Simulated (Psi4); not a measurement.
# SiH3F (SiFH3) at 5 levels

Wanted: a comparison of 5 runs (HF/def2-SVP, B3LYP/6-31G*, MP2/6-31G, CEPA(1)/6-31G*, LCCD/2ZaPa-NR) of SiH3F (SiFH3). 

Program for the calculation: Psi4 1.11.

## 1. The structure to begin with

SiH3F: 5 atoms, total charge 0, spin state singlet. SMILES: `[H][Si]([H])([H])F`. Geometry: relaxed at GFN2-xTB.

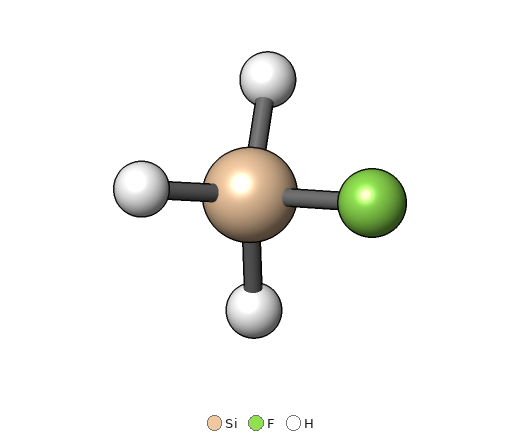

The structure, seen from a chosen angle (silicon light orange, fluorine green, hydrogen white).

## 2. Energy and gradient at HF/def2-SVP (run 1)

Input file fh3si.inp:

```
memory 1600 MB

molecule {
  0 1
  Si    -0.00132281     0.00228657    -0.17685947
  F      0.02052243    -0.03616936     2.85722811
  H      2.64612680     0.02084368    -0.91126373
  H     -1.34034495     2.30342497    -0.85676403
  H     -1.32498147    -2.29038586    -0.91234088
  units bohr
  symmetry c1
}

set {
  basis def2-SVP
  puream true
  e_convergence 1e-09
  d_convergence 1e-08
  scf_type pk
}

energy_value, wavefunction = gradient('hf', return_wfn=True)
oeprop(wavefunction, 'DIPOLE', 'QUADRUPOLE', 'LOWDIN_CHARGES')
```

On the command line:

```bash
psi4 -n 1 fh3si.inp fh3si.out
```

fh3si.out:

```text
[...]
  Running in c1 symmetry.
[...]
  Nuclear repulsion =   63.339568948557861
[...]
  Multiplicity = 1
[...]
  Nalpha       = 13
  Nbeta        = 13
[...]
    Number of basis functions: 47
[...]
   @RHF iter   1:  -389.94869304566799   -5.94905e-01   6.18033e-03 DIIS/ADIIS
[...]
   @RHF iter   9:  -389.98973900920026   -5.51381e-12   8.54114e-09 DIIS
[...]
    Orbital Energies [Eh]
    ---------------------
    Doubly Occupied:
       1A    -68.799008     2A    -26.262219     3A     -6.167839
       4A     -4.279541     5A     -4.277553     6A     -4.277553
       7A     -1.545690     8A     -0.770930     9A     -0.657796
      10A     -0.657772    11A     -0.633824    12A     -0.497520
      13A     -0.497500
[...]
  @RHF Final Energy:  -389.98973900920026
   => Energetics <=
    Nuclear Repulsion Energy =             63.3395689485578615
    One-Electron Energy =                -668.0091243084917778
    Two-Electron Energy =                 214.6798163507337165
    Total Energy =                       -389.9897390092002070
[...]
  -Total Gradient:
     Atom            X                  Y                   Z
    ------   -----------------  -----------------  -----------------
       1       -0.000097259858     0.000197164703    -0.016067135071
       2       -0.000032795314     0.000073719745    -0.009556407874
       3       -0.006319865865    -0.000117830658     0.008620426710
       4        0.003239425882    -0.005564209335     0.008395783091
       5        0.003210495156     0.005411155546     0.008607333140
[...]
 Multipole Moments:
 ------------------------------------------------------------------------------------
     Multipole            Electronic (a.u.)      Nuclear  (a.u.)        Total (a.u.)
 ------------------------------------------------------------------------------------
 L = 1.  Multiply by 2.5417464519 to convert [e a0] to [Debye]
 Dipole X            :          0.0207577           -0.0264596           -0.0057020
 Dipole Y            :         -0.0367304            0.0466792            0.0099488
 Dipole Z            :          2.9185405           -3.6913191           -0.7727786
 Magnitude           :                                                    0.7728637
 L = 2.  Multiply by 1.3450342976 to convert [e a0^2] to [Debye ang]
 Quadrupole XX       :        -25.3506973           10.5570986          -14.7935988
 Quadrupole XY       :          0.0026855           -0.0028128           -0.0001274
[...]
```

It took 1.8 s on 1 thread of Intel Xeon Platinum 8488C (Sapphire Rapids), shared host; peak memory 0.2 GiB.

## 3. Energy and gradient at B3LYP/6-31G(d) (Cartesian functions) (run 2)

Input file calc.py:

```python
import psi4

psi4.set_memory('1600 MB')
psi4.set_num_threads(1)
psi4.core.set_output_file('fh3si.out', False)

mol = psi4.geometry("""
Si    -0.000700     0.001210    -0.093590
F      0.010860    -0.019140     1.511980
H      1.400270     0.011030    -0.482220
H     -0.709280     1.218920    -0.453380
H     -0.701150    -1.212020    -0.482790
symmetry c1
no_reorient
no_com
""")

options = {'basis': '6-31G*', 'puream': False, 'e_convergence': 1e-09, 'd_convergence': 1e-08, 'scf_type': 'pk', 'dft_radial_points': 99, 'dft_spherical_points': 590}
psi4.set_options(options)

e_tot = psi4.gradient('b3lyp')
print('gradient / Eh bohr^-1')
print(e_tot.np.round(6))
```

On the command line:

```bash
python calc.py
```

fh3si.out:

```text
[...]
  Running in c1 symmetry.
[...]
  Nuclear repulsion =   63.339569017829390
[...]
  Multiplicity = 1
[...]
  Nalpha       = 13
  Nbeta        = 13
[...]
    Number of basis functions: 40
[...]
   @RKS iter   1:  -391.12608160556152   -3.79426e-01   9.32265e-03 ADIIS/DIIS
[...]
   @RKS iter   9:  -391.17714211736796   -3.41061e-13   4.17513e-09 DIIS
[...]
    Orbital Energies [Eh]
    ---------------------
    Doubly Occupied:
       1A    -66.162239     2A    -24.670730     3A     -5.312817
       4A     -3.673461     5A     -3.669993     6A     -3.669991
       7A     -1.162791     8A     -0.560777     9A     -0.439997
      10A     -0.430442    11A     -0.430416    12A     -0.344797
      13A     -0.344789
[...]
  @RKS Final Energy:  -391.17714211736796
   => Energetics <=
    Nuclear Repulsion Energy =             63.3395690178293904
    One-Electron Energy =                -668.5164488017030635
    Two-Electron Energy =                 240.2838295890178699
    DFT Exchange-Correlation Energy =     -26.2840919225121432
    Empirical Dispersion Energy =           0.0000000000000000
    VV10 Nonlocal Energy =                  0.0000000000000000
    Total Energy =                       -391.1771421173679641
[...]
 Multipole Moments:
 ------------------------------------------------------------------------------------
     Multipole            Electronic (a.u.)      Nuclear  (a.u.)        Total (a.u.)
 ------------------------------------------------------------------------------------
 L = 1.  Multiply by 2.5417464519 to convert [e a0] to [Debye]
 Dipole X            :         -0.1517066            0.1469829           -0.0047237
 Dipole Y            :          0.2678840           -0.2596295            0.0082545
 Dipole Z            :        -21.2016582           20.5586518           -0.6430064
 Magnitude           :                                                    0.6430767
[...]
  -Total Gradient:
     Atom            X                  Y                   Z
    ------   -----------------  -----------------  -----------------
       1       -0.000133893303     0.000263239521    -0.021501865636
       2       -0.000044555735     0.000092786489    -0.010653732742
       3       -0.009638004779    -0.000158870864     0.010816380311
       4        0.004931798920    -0.008474254946     0.010532198452
       5        0.004884971201     0.008276721739     0.010805879350
[...]
```

On the terminal:

```text
gradient / Eh bohr^-1
[[-1.3400e-04  2.6300e-04 -2.1502e-02]
 [-4.5000e-05  9.3000e-05 -1.0654e-02]
 [-9.6380e-03 -1.5900e-04  1.0816e-02]
 [ 4.9320e-03 -8.4740e-03  1.0532e-02]
 [ 4.8850e-03  8.2770e-03  1.0806e-02]]
```

It took 9.6 s on 1 thread of Intel Xeon Platinum 8488C (Sapphire Rapids), shared host; peak memory 0.53 GiB.

Runs 3 to 4 aren't shown in full; the table further down has their settings and results.

## 4. The energy at LCCD/2ZaPa-NR (fitted SCF) (run 5)

Input file calc.py:

```python
import psi4

psi4.set_memory(1600000000)
psi4.set_num_threads(1)
psi4.core.set_output_file('output.dat', False)

mol = psi4.geometry("""
0 1
Si    -0.00132281     0.00228657    -0.17685947
F      0.02052243    -0.03616936     2.85722811
H      2.64612680     0.02084368    -0.91126373
H     -1.34034495     2.30342497    -0.85676403
H     -1.32498147    -2.29038586    -0.91234088
units au
""")

psi4.set_options({
    'basis': '2ZaPa-NR',
    'scf_type': 'df',
    'cc_type': 'conv',
})

e = psi4.energy("lccd", molecule=mol)
print('E =', round(e, 9))
```

On the command line:

```bash
python calc.py
```

output.dat:

```text
[...]
  Running in c1 symmetry.
[...]
  Nuclear repulsion =   63.339568948557861
[...]
  Multiplicity = 1
[...]
  Nalpha       = 13
  Nbeta        = 13
[...]
    Number of basis functions: 63
[...]
   @DF-RHF iter   1:  -390.15868762238307   -6.28266e-01   4.92882e-03 DIIS/ADIIS
[...]
   @DF-RHF iter   9:  -390.20572074080474   -1.06297e-11   8.70071e-09 DIIS
[...]
    Orbital Energies [Eh]
    ---------------------
    Doubly Occupied:
       1A    -68.814034     2A    -26.270501     3A     -6.164579
       4A     -4.271857     5A     -4.269392     6A     -4.269391
       7A     -1.579205     8A     -0.776576     9A     -0.662247
      10A     -0.662224    11A     -0.637175    12A     -0.499395
      13A     -0.499375
[...]
  @DF-RHF Final Energy:  -390.20572074080474
   => Energetics <=
    Nuclear Repulsion Energy =             63.3395689485578615
    One-Electron Energy =                -668.3386803001716316
    Two-Electron Energy =                 214.7933906108090696
    Total Energy =                       -390.2057207408047361
[...]
 Multipole Moments:
 ------------------------------------------------------------------------------------
     Multipole            Electronic (a.u.)      Nuclear  (a.u.)        Total (a.u.)
 ------------------------------------------------------------------------------------
 L = 1.  Multiply by 2.5417464519 to convert [e a0] to [Debye]
 Dipole X            :          0.0206018           -0.0264596           -0.0058578
 Dipole Y            :         -0.0364590            0.0466792            0.0102201
 Dipole Z            :          2.8986967           -3.6913191           -0.7926224
 Magnitude           :                                                    0.7927099
[...]
      * SCS-MP2 total energy:                 -390.533132358039
[...]
      * MP2 total energy:                     -390.534042815462
[...]
```

Standard output:

```text
E = -390.559670737
```

Wall time 7.2 s (1 thread of Intel Xeon Platinum 8488C (Sapphire Rapids), shared host); peak memory 0.32 GiB.

## 5. Overview of the runs

```tsv
run	level	Cartesian functions	task	frozen core orbitals	energy (Eh)	HOMO energy (eV)	LUMO energy (eV)	HOMO–LUMO gap (eV)	wall time
1	HF/def2-SVP	no	gradient	0	-389.989739	-13.54	3.65	17.19	1.8 s
2	B3LYP/6-31G* (Cartesian functions)	yes	gradient	0	-391.177142	-9.38	-0.05	9.34	9.6 s
3	MP2/6-31G	no	energy	6	-390.232474	-13.56	3.12	16.68	3.3 s
4	CEPA(1)/6-31G* (density fitting, Cartesian functions)	yes	energy	0	-390.428913	-13.46	3.29	16.75	5.1 s
5	LCCD/2ZaPa-NR (fitted SCF)	no	energy	0	-390.559671	-13.59	1.24	14.83	7.2 s
```

## 6. What came out

```
                                    quantity          value
                         run 5: total energy  -390.55967 Eh
  run 5: HOMO energy (Hartree–Fock orbitals)      -13.59 eV
  run 5: LUMO energy (Hartree–Fock orbitals)        1.24 eV
run 5: HOMO–LUMO gap (Hartree–Fock orbitals)       14.83 eV
                   run 5: correlation energy     -353.9 mEh
```

All runs together took 27 s, the longest 9.6 s.
